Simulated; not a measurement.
# Molecular dynamics, with input and output: SiH₄SOF₂ (part 1 of 3)

System: SiH₄SOF₂.
Method: RKS PBE0-D4/def2-SVP.

It belongs to a series of runs on one base structure; here: dynamics from the highest image of the converged band.

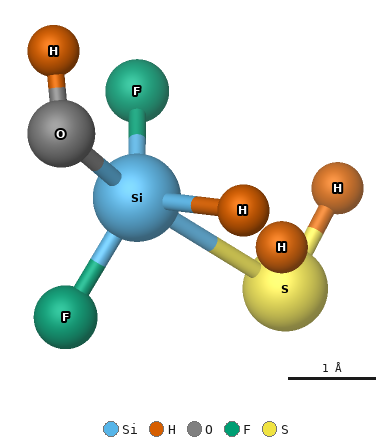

**Figure 1.** The starting structure (ball-and-stick view, seen at a tilt). Bond lengths as drawn: F–Si 1.61 to 1.63 Å, H–O 0.96 Å, H–S 1.35 Å, H–Si 1.69 Å, O–Si 1.66 Å and S–Si 2.38 Å.

**Input file**
```yaml
crystal:
  periodic: [false, false, false]
  atoms:
    - { symbol: Si, position_ang: [-0.258568, 0.007597, -0.126906] }
    - { symbol: H, position_ang: [0.012734, 0.022065, 1.544723] }
    - { symbol: O, position_ang: [1.385353, -0.171206, -0.266018] }
    - { symbol: H, position_ang: [1.674634, -1.052767, -0.52113] }
    - { symbol: F, position_ang: [-0.39856, 1.515161, -0.670297] }
    - { symbol: F, position_ang: [-0.701362, -1.362565, -0.885623] }
    - { symbol: S, position_ang: [-2.475163, 0.211848, 0.702964] }
    - { symbol: H, position_ang: [-2.660753, -1.119666, 0.845669] }
    - { symbol: H, position_ang: [-0.967015, 0.124634, 1.531717] }
basis:
  gaussian: { orbitals: def2-SVP }
hamiltonian:
  xc: pbe0
  dispersion: d4
md:
  timestep: 0.5
  n_steps: 200
  ensemble: nve
  temperature: 300.0
  initial_velocities: maxwell_boltzmann
  seed: 9302
```

Machine: 2 threads of Arm Neoverse V2, 24 GiB of memory available, shared host.

Launch command:
```bash
dft run input.yaml --threads 2 --pin off --max-ram 3072MiB --backend cpu --events-out ev --progress --plain --runs-dir out
```

**Log**
```
Engine: dft, aarch64-unknown-linux-gnu
Functional definition: PBE0
  parameter a = 0.25
  parameter kappa = 0.804
  parameter beta = 0.06672455060314922
  exchange = (1 - a)*pbe_x(kappa = kappa, mu = beta*pi^2/3) + a*exact_x
  correlation = pbe_c(beta = beta)
982 factors; integrals over basis functions are off by at most 4.1e-4 eV
mean field evaluation 1: about -26229.4845 eV, gradient 5.8e1 eV
mean field evaluation 2: about -26221.8029 eV, gradient 8.8e1 eV
mean field evaluation 4: about -26234.9850 eV, gradient 3.6e0 eV
mean field evaluation 8: about -26235.0077 eV, gradient 4.6e-2 eV
mean field -26235.00769134 eV, -964.1187499298 hartree, gradient 6.3e-5 eV, S^2 0.000000; 0 other end points of the search recorded, 0 dependent functions left out
the calculation of the forces begins
reference -26235.00771283 eV, -964.1187507197 hartree; 30, 30 occupied and 68, 68 virtual orbitals, 982 factors
md step     0: t =     0.00 fs  T =   300.0 K  F+E_penalty+E_count = -26235.17379460 eV  E_kin = 0.271446 eV  conserved = -26234.90234860 eV  (24 SCF iters)
these checks for a lower state are left out or cut short: starts, cluster_reference, orbital_swaps, neighbouring_geometries, increment
982 factors; integrals over basis functions are off by at most 4.1e-4 eV
mean field evaluation 16: about -26234.9964 eV, gradient 1.1e0 eV
mean field -26235.00036691 eV, -964.1184807621 hartree, gradient 2.2e-5 eV, S^2 0.000000; 0 other end points of the search recorded, 0 dependent functions left out
the calculation of the forces begins
reference -26235.00038843 eV, -964.1184815530 hartree; 30, 30 occupied and 68, 68 virtual orbitals, 982 factors
md step     1: t =     0.50 fs  T =   292.1 K  F+E_penalty+E_count = -26235.16655479 eV  E_kin = 0.264332 eV  conserved = -26234.90222235 eV  (25 SCF iters, 3 dispersion substeps)
[... from here on the SCF iterations and repeated set-up lines of each step are left out, up to the last step ...]
md step     2: t =     1.00 fs  T =   271.7 K  F+E_penalty+E_count = -26235.14748627 eV  E_kin = 0.245832 eV  conserved = -26234.90165379 eV  (25 SCF iters, 3 dispersion substeps)
md step     3: t =     1.50 fs  T =   248.3 K  F+E_penalty+E_count = -26235.12563699 eV  E_kin = 0.224686 eV  conserved = -26234.90095136 eV  (24 SCF iters, 3 dispersion substeps)
md step     4: t =     2.00 fs  T =   233.4 K  F+E_penalty+E_count = -26235.11176581 eV  E_kin = 0.211144 eV  conserved = -26234.90062155 eV  (26 SCF iters, 3 dispersion substeps)
md step     5: t =     2.50 fs  T =   232.0 K  F+E_penalty+E_count = -26235.11085511 eV  E_kin = 0.209938 eV  conserved = -26234.90091666 eV  (25 SCF iters, 3 dispersion substeps)
md step     6: t =     3.00 fs  T =   239.7 K  F+E_penalty+E_count = -26235.11846881 eV  E_kin = 0.216898 eV  conserved = -26234.90157089 eV  (25 SCF iters, 3 dispersion substeps)
md step     7: t =     3.50 fs  T =   245.9 K  F+E_penalty+E_count = -26235.12459304 eV  E_kin = 0.222512 eV  conserved = -26234.90208128 eV  (25 SCF iters, 3 dispersion substeps)
md step     8: t =     4.00 fs  T =   242.0 K  F+E_penalty+E_count = -26235.12107984 eV  E_kin = 0.218925 eV  conserved = -26234.90215509 eV  (25 SCF iters, 3 dispersion substeps)
md step     9: t =     4.50 fs  T =   225.9 K  F+E_penalty+E_count = -26235.10627432 eV  E_kin = 0.204436 eV  conserved = -26234.90183855 eV  (24 SCF iters, 3 dispersion substeps)
md step    10: t =     5.00 fs  T =   202.6 K  F+E_penalty+E_count = -26235.08463838 eV  E_kin = 0.183283 eV  conserved = -26234.90135520 eV  (25 SCF iters, 3 dispersion substeps)
md step    11: t =     5.50 fs  T =   179.6 K  F+E_penalty+E_count = -26235.06347397 eV  E_kin = 0.162549 eV  conserved = -26234.90092511 eV  (24 SCF iters, 3 dispersion substeps)
md step    12: t =     6.00 fs  T =   164.4 K  F+E_penalty+E_count = -26235.04945673 eV  E_kin = 0.148767 eV  conserved = -26234.90068956 eV  (24 SCF iters, 3 dispersion substeps)
md step    13: t =     6.50 fs  T =   160.9 K  F+E_penalty+E_count = -26235.04629393 eV  E_kin = 0.145585 eV  conserved = -26234.90070921 eV  (23 SCF iters, 3 dispersion substeps)
md step    14: t =     7.00 fs  T =   168.8 K  F+E_penalty+E_count = -26235.05367333 eV  E_kin = 0.152694 eV  conserved = -26234.90097927 eV  (24 SCF iters, 3 dispersion substeps)
md step    15: t =     7.50 fs  T =   183.4 K  F+E_penalty+E_count = -26235.06735168 eV  E_kin = 0.165925 eV  conserved = -26234.90142648 eV  (25 SCF iters, 3 dispersion substeps)
md step    16: t =     8.00 fs  T =   197.3 K  F+E_penalty+E_count = -26235.08041504 eV  E_kin = 0.178521 eV  conserved = -26234.90189385 eV  (24 SCF iters, 3 dispersion substeps)
md step    17: t =     8.50 fs  T =   203.0 K  F+E_penalty+E_count = -26235.08586960 eV  E_kin = 0.183722 eV  conserved = -26234.90214792 eV  (24 SCF iters, 3 dispersion substeps)
md step    18: t =     9.00 fs  T =   197.1 K  F+E_penalty+E_count = -26235.08028074 eV  E_kin = 0.178307 eV  conserved = -26234.90197377 eV  (25 SCF iters, 3 dispersion substeps)
md step    19: t =     9.50 fs  T =   182.9 K  F+E_penalty+E_count = -26235.06686452 eV  E_kin = 0.165492 eV  conserved = -26234.90137283 eV  (25 SCF iters, 3 dispersion substeps)
md step    20: t =    10.00 fs  T =   170.7 K  F+E_penalty+E_count = -26235.05512431 eV  E_kin = 0.154424 eV  conserved = -26234.90070030 eV  (24 SCF iters, 3 dispersion substeps)
md step    21: t =    10.50 fs  T =   171.2 K  F+E_penalty+E_count = -26235.05532878 eV  E_kin = 0.154861 eV  conserved = -26234.90046777 eV  (25 SCF iters, 3 dispersion substeps)
md step    22: t =    11.00 fs  T =   188.0 K  F+E_penalty+E_count = -26235.07098655 eV  E_kin = 0.170120 eV  conserved = -26234.90086627 eV  (25 SCF iters, 3 dispersion substeps)
md step    23: t =    11.50 fs  T =   215.0 K  F+E_penalty+E_count = -26235.09608973 eV  E_kin = 0.194526 eV  conserved = -26234.90156350 eV  (24 SCF iters, 3 dispersion substeps)
md step    24: t =    12.00 fs  T =   240.8 K  F+E_penalty+E_count = -26235.11992374 eV  E_kin = 0.217873 eV  conserved = -26234.90205124 eV  (24 SCF iters, 3 dispersion substeps)
md step    25: t =    12.50 fs  T =   257.0 K  F+E_penalty+E_count = -26235.13462675 eV  E_kin = 0.232546 eV  conserved = -26234.90208122 eV  (24 SCF iters, 3 dispersion substeps)
md step    26: t =    13.00 fs  T =   262.4 K  F+E_penalty+E_count = -26235.13919790 eV  E_kin = 0.237457 eV  conserved = -26234.90174086 eV  (25 SCF iters, 3 dispersion substeps)
md step    27: t =    13.50 fs  T =   262.2 K  F+E_penalty+E_count = -26235.13849711 eV  E_kin = 0.237230 eV  conserved = -26234.90126749 eV  (24 SCF iters, 3 dispersion substeps)
md step    28: t =    14.00 fs  T =   264.0 K  F+E_penalty+E_count = -26235.13973344 eV  E_kin = 0.238859 eV  conserved = -26234.90087416 eV  (24 SCF iters, 3 dispersion substeps)
md step    29: t =    14.50 fs  T =   274.5 K  F+E_penalty+E_count = -26235.14909487 eV  E_kin = 0.248408 eV  conserved = -26234.90068640 eV  (25 SCF iters, 3 dispersion substeps)
md step    30: t =    15.00 fs  T =   297.2 K  F+E_penalty+E_count = -26235.16965845 eV  E_kin = 0.268912 eV  conserved = -26234.90074620 eV  (24 SCF iters, 3 dispersion substeps)
md step    31: t =    15.50 fs  T =   331.1 K  F+E_penalty+E_count = -26235.20064404 eV  E_kin = 0.299616 eV  conserved = -26234.90102757 eV  (24 SCF iters, 3 dispersion substeps)
md step    32: t =    16.00 fs  T =   371.8 K  F+E_penalty+E_count = -26235.23781776 eV  E_kin = 0.336376 eV  conserved = -26234.90144132 eV  (25 SCF iters, 3 dispersion substeps)
md step    33: t =    16.50 fs  T =   412.4 K  F+E_penalty+E_count = -26235.27497910 eV  E_kin = 0.373151 eV  conserved = -26234.90182847 eV  (24 SCF iters, 3 dispersion substeps)
md step    34: t =    17.00 fs  T =   447.1 K  F+E_penalty+E_count = -26235.30652511 eV  E_kin = 0.404541 eV  conserved = -26234.90198367 eV  (25 SCF iters, 3 dispersion substeps)
md step    35: t =    17.50 fs  T =   474.0 K  F+E_penalty+E_count = -26235.33060963 eV  E_kin = 0.428859 eV  conserved = -26234.90175080 eV  (25 SCF iters, 3 dispersion substeps)
md step    36: t =    18.00 fs  T =   497.5 K  F+E_penalty+E_count = -26235.35132830 eV  E_kin = 0.450138 eV  conserved = -26234.90119057 eV  (25 SCF iters, 3 dispersion substeps)
md step    37: t =    18.50 fs  T =   527.0 K  F+E_penalty+E_count = -26235.37750970 eV  E_kin = 0.476847 eV  conserved = -26234.90066243 eV  (25 SCF iters, 3 dispersion substeps)
md step    38: t =    19.00 fs  T =   570.9 K  F+E_penalty+E_count = -26235.41720421 eV  E_kin = 0.516600 eV  conserved = -26234.90060374 eV  (24 SCF iters, 3 dispersion substeps)
md step    39: t =    19.50 fs  T =   630.2 K  F+E_penalty+E_count = -26235.47130210 eV  E_kin = 0.570191 eV  conserved = -26234.90111083 eV  (25 SCF iters, 3 dispersion substeps)
md step    40: t =    20.00 fs  T =   696.7 K  F+E_penalty+E_count = -26235.53219119 eV  E_kin = 0.630373 eV  conserved = -26234.90181837 eV  (26 SCF iters, 3 dispersion substeps)
md step    41: t =    20.50 fs  T =   759.1 K  F+E_penalty+E_count = -26235.58907229 eV  E_kin = 0.686816 eV  conserved = -26234.90225673 eV  (24 SCF iters, 3 dispersion substeps)
md step    42: t =    21.00 fs  T =   809.8 K  F+E_penalty+E_count = -26235.63493314 eV  E_kin = 0.732701 eV  conserved = -26234.90223185 eV  (24 SCF iters, 3 dispersion substeps)
md step    43: t =    21.50 fs  T =   848.5 K  F+E_penalty+E_count = -26235.66962780 eV  E_kin = 0.767762 eV  conserved = -26234.90186583 eV  (24 SCF iters, 3 dispersion substeps)
md step    44: t =    22.00 fs  T =   880.7 K  F+E_penalty+E_count = -26235.69826757 eV  E_kin = 0.796860 eV  conserved = -26234.90140797 eV  (24 SCF iters, 3 dispersion substeps)
md step    45: t =    22.50 fs  T =   913.5 K  F+E_penalty+E_count = -26235.72758708 eV  E_kin = 0.826517 eV  conserved = -26234.90107044 eV  (25 SCF iters, 3 dispersion substeps)
md step    46: t =    23.00 fs  T =   952.4 K  F+E_penalty+E_count = -26235.76272444 eV  E_kin = 0.861759 eV  conserved = -26234.90096550 eV  (29 SCF iters, 3 dispersion substeps)
md step    47: t =    23.50 fs  T =   999.4 K  F+E_penalty+E_count = -26235.80537808 eV  E_kin = 0.904270 eV  conserved = -26234.90110785 eV  (29 SCF iters, 3 dispersion substeps)
md step    48: t =    24.00 fs  T =  1052.2 K  F+E_penalty+E_count = -26235.85344402 eV  E_kin = 0.952010 eV  conserved = -26234.90143450 eV  (29 SCF iters, 3 dispersion substeps)
md step    49: t =    24.50 fs  T =  1105.3 K  F+E_penalty+E_count = -26235.90194616 eV  E_kin = 1.000118 eV  conserved = -26234.90182837 eV  (30 SCF iters, 3 dispersion substeps)
md step    50: t =    25.00 fs  T =  1152.4 K  F+E_penalty+E_count = -26235.94490139 eV  E_kin = 1.042757 eV  conserved = -26234.90214426 eV  (29 SCF iters, 3 dispersion substeps)
md step    51: t =    25.50 fs  T =  1188.5 K  F+E_penalty+E_count = -26235.97764551 eV  E_kin = 1.075404 eV  conserved = -26234.90224113 eV  (29 SCF iters, 3 dispersion substeps)
md step    52: t =    26.00 fs  T =  1212.4 K  F+E_penalty+E_count = -26235.99905164 eV  E_kin = 1.097026 eV  conserved = -26234.90202559 eV  (29 SCF iters, 3 dispersion substeps)
md step    53: t =    26.50 fs  T =  1228.2 K  F+E_penalty+E_count = -26236.01284441 eV  E_kin = 1.111306 eV  conserved = -26234.90153867 eV  (28 SCF iters, 3 dispersion substeps)
md step    54: t =    27.00 fs  T =  1244.1 K  F+E_penalty+E_count = -26236.02672390 eV  E_kin = 1.125693 eV  conserved = -26234.90103128 eV  (28 SCF iters, 3 dispersion substeps)
md step    55: t =    27.50 fs  T =  1268.3 K  F+E_penalty+E_count = -26236.04841564 eV  E_kin = 1.147557 eV  conserved = -26234.90085903 eV  (28 SCF iters, 3 dispersion substeps)
md step    56: t =    28.00 fs  T =  1303.3 K  F+E_penalty+E_count = -26236.08043791 eV  E_kin = 1.179274 eV  conserved = -26234.90116420 eV  (29 SCF iters, 3 dispersion substeps)
md step    57: t =    28.50 fs  T =  1344.3 K  F+E_penalty+E_count = -26236.11808871 eV  E_kin = 1.216384 eV  conserved = -26234.90170487 eV  (29 SCF iters, 3 dispersion substeps)
md step    58: t =    29.00 fs  T =  1382.5 K  F+E_penalty+E_count = -26236.15298651 eV  E_kin = 1.250903 eV  conserved = -26234.90208395 eV  (29 SCF iters, 3 dispersion substeps)
md step    59: t =    29.50 fs  T =  1411.2 K  F+E_penalty+E_count = -26236.17895047 eV  E_kin = 1.276854 eV  conserved = -26234.90209632 eV  (28 SCF iters, 3 dispersion substeps)
md step    60: t =    30.00 fs  T =  1429.5 K  F+E_penalty+E_count = -26236.19525723 eV  E_kin = 1.293441 eV  conserved = -26234.90181632 eV  (29 SCF iters, 3 dispersion substeps)
md step    61: t =    30.50 fs  T =  1441.5 K  F+E_penalty+E_count = -26236.20578904 eV  E_kin = 1.304342 eV  conserved = -26234.90144741 eV  (29 SCF iters, 3 dispersion substeps)
md step    62: t =    31.00 fs  T =  1453.2 K  F+E_penalty+E_count = -26236.21605533 eV  E_kin = 1.314896 eV  conserved = -26234.90115970 eV  (28 SCF iters, 3 dispersion substeps)
md step    63: t =    31.50 fs  T =  1469.4 K  F+E_penalty+E_count = -26236.23052488 eV  E_kin = 1.329502 eV  conserved = -26234.90102337 eV  (29 SCF iters, 3 dispersion substeps)
md step    64: t =    32.00 fs  T =  1492.4 K  F+E_penalty+E_count = -26236.25140168 eV  E_kin = 1.350372 eV  conserved = -26234.90102922 eV  (29 SCF iters, 3 dispersion substeps)
md step    65: t =    32.50 fs  T =  1522.4 K  F+E_penalty+E_count = -26236.27863993 eV  E_kin = 1.377492 eV  conserved = -26234.90114745 eV  (29 SCF iters, 3 dispersion substeps)
md step    66: t =    33.00 fs  T =  1557.2 K  F+E_penalty+E_count = -26236.31035313 eV  E_kin = 1.408980 eV  conserved = -26234.90137341 eV  (29 SCF iters, 3 dispersion substeps)
md step    67: t =    33.50 fs  T =  1592.9 K  F+E_penalty+E_count = -26236.34298468 eV  E_kin = 1.441290 eV  conserved = -26234.90169435 eV  (29 SCF iters, 3 dispersion substeps)
md step    68: t =    34.00 fs  T =  1624.2 K  F+E_penalty+E_count = -26236.37164365 eV  E_kin = 1.469627 eV  conserved = -26234.90201615 eV  (28 SCF iters, 3 dispersion substeps)
md step    69: t =    34.50 fs  T =  1646.3 K  F+E_penalty+E_count = -26236.39173449 eV  E_kin = 1.489612 eV  conserved = -26234.90212291 eV  (29 SCF iters, 3 dispersion substeps)
md step    70: t =    35.00 fs  T =  1658.2 K  F+E_penalty+E_count = -26236.40216539 eV  E_kin = 1.500332 eV  conserved = -26234.90183371 eV  (28 SCF iters, 3 dispersion substeps)
md step    71: t =    35.50 fs  T =  1665.0 K  F+E_penalty+E_count = -26236.40777459 eV  E_kin = 1.506520 eV  conserved = -26234.90125499 eV  (30 SCF iters, 3 dispersion substeps)
md step    72: t =    36.00 fs  T =  1676.2 K  F+E_penalty+E_count = -26236.41749929 eV  E_kin = 1.516698 eV  conserved = -26234.90080092 eV  (30 SCF iters, 3 dispersion substeps)
md step    73: t =    36.50 fs  T =  1699.1 K  F+E_penalty+E_count = -26236.43821742 eV  E_kin = 1.537378 eV  conserved = -26234.90083973 eV  (29 SCF iters, 3 dispersion substeps)
md step    74: t =    37.00 fs  T =  1733.0 K  F+E_penalty+E_count = -26236.46940202 eV  E_kin = 1.568079 eV  conserved = -26234.90132315 eV  (28 SCF iters, 3 dispersion substeps)
md step    75: t =    37.50 fs  T =  1770.4 K  F+E_penalty+E_count = -26236.50375368 eV  E_kin = 1.601887 eV  conserved = -26234.90186680 eV  (28 SCF iters, 3 dispersion substeps)
md step    76: t =    38.00 fs  T =  1802.2 K  F+E_penalty+E_count = -26236.53276689 eV  E_kin = 1.630624 eV  conserved = -26234.90214248 eV  (29 SCF iters, 3 dispersion substeps)
md step    77: t =    38.50 fs  T =  1823.3 K  F+E_penalty+E_count = -26236.55179432 eV  E_kin = 1.649715 eV  conserved = -26234.90207953 eV  (30 SCF iters, 3 dispersion substeps)
md step    78: t =    39.00 fs  T =  1834.2 K  F+E_penalty+E_count = -26236.56139033 eV  E_kin = 1.659601 eV  conserved = -26234.90178977 eV  (30 SCF iters, 3 dispersion substeps)
md step    79: t =    39.50 fs  T =  1839.5 K  F+E_penalty+E_count = -26236.56581154 eV  E_kin = 1.664399 eV  conserved = -26234.90141300 eV  (27 SCF iters, 3 dispersion substeps)
md step    80: t =    40.00 fs  T =  1845.5 K  F+E_penalty+E_count = -26236.57086043 eV  E_kin = 1.669803 eV  conserved = -26234.90105767 eV  (30 SCF iters, 3 dispersion substeps)
md step    81: t =    40.50 fs  T =  1858.0 K  F+E_penalty+E_count = -26236.58203236 eV  E_kin = 1.681199 eV  conserved = -26234.90083351 eV  (30 SCF iters, 3 dispersion substeps)
md step    82: t =    41.00 fs  T =  1880.9 K  F+E_penalty+E_count = -26236.60269583 eV  E_kin = 1.701834 eV  conserved = -26234.90086133 eV  (30 SCF iters, 3 dispersion substeps)
md step    83: t =    41.50 fs  T =  1913.1 K  F+E_penalty+E_count = -26236.63224149 eV  E_kin = 1.731035 eV  conserved = -26234.90120680 eV  (30 SCF iters, 3 dispersion substeps)
md step    84: t =    42.00 fs  T =  1948.9 K  F+E_penalty+E_count = -26236.66521760 eV  E_kin = 1.763438 eV  conserved = -26234.90177922 eV  (30 SCF iters, 3 dispersion substeps)
md step    85: t =    42.50 fs  T =  1979.0 K  F+E_penalty+E_count = -26236.69291329 eV  E_kin = 1.790610 eV  conserved = -26234.90230303 eV  (30 SCF iters, 3 dispersion substeps)
md step    86: t =    43.00 fs  T =  1995.1 K  F+E_penalty+E_count = -26236.70765220 eV  E_kin = 1.805212 eV  conserved = -26234.90244066 eV  (29 SCF iters, 3 dispersion substeps)
md step    87: t =    43.50 fs  T =  1995.8 K  F+E_penalty+E_count = -26236.70786372 eV  E_kin = 1.805847 eV  conserved = -26234.90201649 eV  (30 SCF iters, 3 dispersion substeps)
md step    88: t =    44.00 fs  T =  1988.5 K  F+E_penalty+E_count = -26236.70047789 eV  E_kin = 1.799251 eV  conserved = -26234.90122685 eV  (30 SCF iters, 3 dispersion substeps)
md step    89: t =    44.50 fs  T =  1986.1 K  F+E_penalty+E_count = -26236.69770099 eV  E_kin = 1.797098 eV  conserved = -26234.90060337 eV  (31 SCF iters, 3 dispersion substeps)
md step    90: t =    45.00 fs  T =  1998.6 K  F+E_penalty+E_count = -26236.70901426 eV  E_kin = 1.808402 eV  conserved = -26234.90061273 eV  (31 SCF iters, 3 dispersion substeps)
md step    91: t =    45.50 fs  T =  2025.9 K  F+E_penalty+E_count = -26236.73433459 eV  E_kin = 1.833111 eV  conserved = -26234.90122354 eV  (30 SCF iters, 3 dispersion substeps)
md step    92: t =    46.00 fs  T =  2058.4 K  F+E_penalty+E_count = -26236.76442715 eV  E_kin = 1.862466 eV  conserved = -26234.90196120 eV  (29 SCF iters, 3 dispersion substeps)
md step    93: t =    46.50 fs  T =  2083.8 K  F+E_penalty+E_count = -26236.78783480 eV  E_kin = 1.885475 eV  conserved = -26234.90236018 eV  (29 SCF iters, 3 dispersion substeps)
md step    94: t =    47.00 fs  T =  2095.1 K  F+E_penalty+E_count = -26236.79797492 eV  E_kin = 1.895710 eV  conserved = -26234.90226461 eV  (29 SCF iters, 3 dispersion substeps)
md step    95: t =    47.50 fs  T =  2093.3 K  F+E_penalty+E_count = -26236.79582745 eV  E_kin = 1.894034 eV  conserved = -26234.90179372 eV  (29 SCF iters, 3 dispersion substeps)
md step    96: t =    48.00 fs  T =  2085.7 K  F+E_penalty+E_count = -26236.78833556 eV  E_kin = 1.887144 eV  conserved = -26234.90119163 eV  (29 SCF iters, 3 dispersion substeps)
md step    97: t =    48.50 fs  T =  2082.1 K  F+E_penalty+E_count = -26236.78464035 eV  E_kin = 1.883916 eV  conserved = -26234.90072413 eV  (30 SCF iters, 3 dispersion substeps)
md step    98: t =    49.00 fs  T =  2090.2 K  F+E_penalty+E_count = -26236.79189414 eV  E_kin = 1.891299 eV  conserved = -26234.90059559 eV  (27 SCF iters, 3 dispersion substeps)
md step    99: t =    49.50 fs  T =  2112.2 K  F+E_penalty+E_count = -26236.81205540 eV  E_kin = 1.911188 eV  conserved = -26234.90086717 eV  (29 SCF iters, 3 dispersion substeps)
md step   100: t =    50.00 fs  T =  2143.6 K  F+E_penalty+E_count = -26236.84095499 eV  E_kin = 1.939532 eV  conserved = -26234.90142268 eV  (29 SCF iters, 3 dispersion substeps)
md step   101: t =    50.50 fs  T =  2175.1 K  F+E_penalty+E_count = -26236.87012400 eV  E_kin = 1.968104 eV  conserved = -26234.90201965 eV  (29 SCF iters, 3 dispersion substeps)
```
